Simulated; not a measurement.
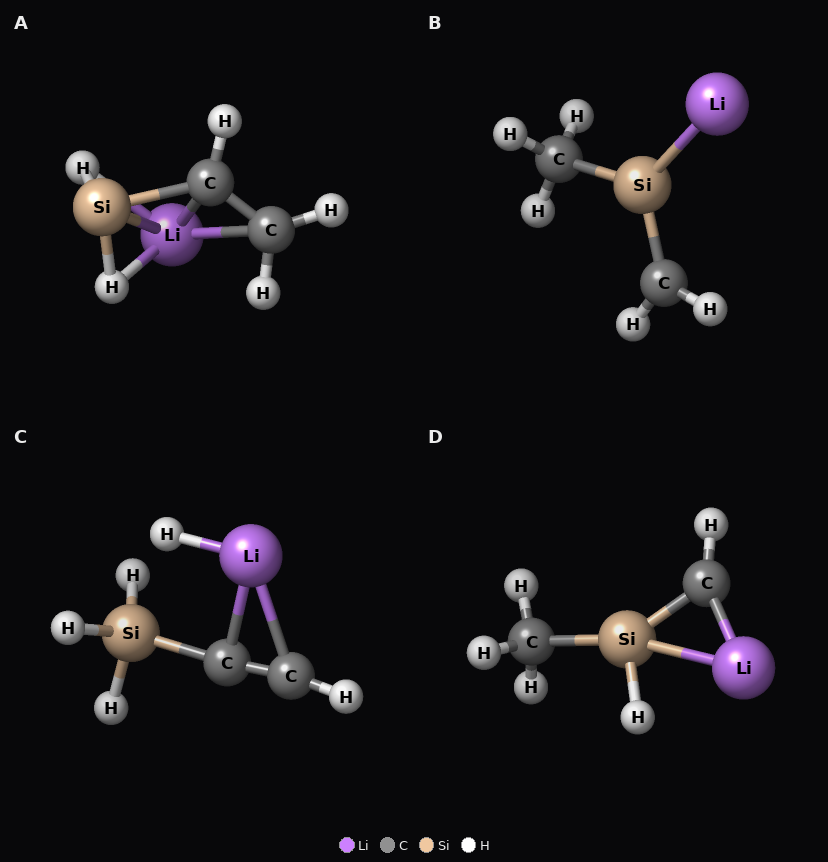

4 stationary structures of one formula. Geometries: PBE-D4/def2-SVP. Electronic energies: PBE-D4/def2-SVP, without zero-point energy. No frequency run is at hand to confirm each as a minimum. Each is one conformer, not always the lowest.

> Rank them by energy, lowest first.

A is lowest; B lies 0.343 eV above it, D lies 0.729 eV above it, C lies 1.897 eV above it.

Timing: 4 timed runs behind this (inputs of 9 atoms) needed 14 to 85 s of wall time each, on 2 threads of Arm Neoverse V1 or Arm Neoverse V2. The hosts were shared with other jobs. The program was a development build.
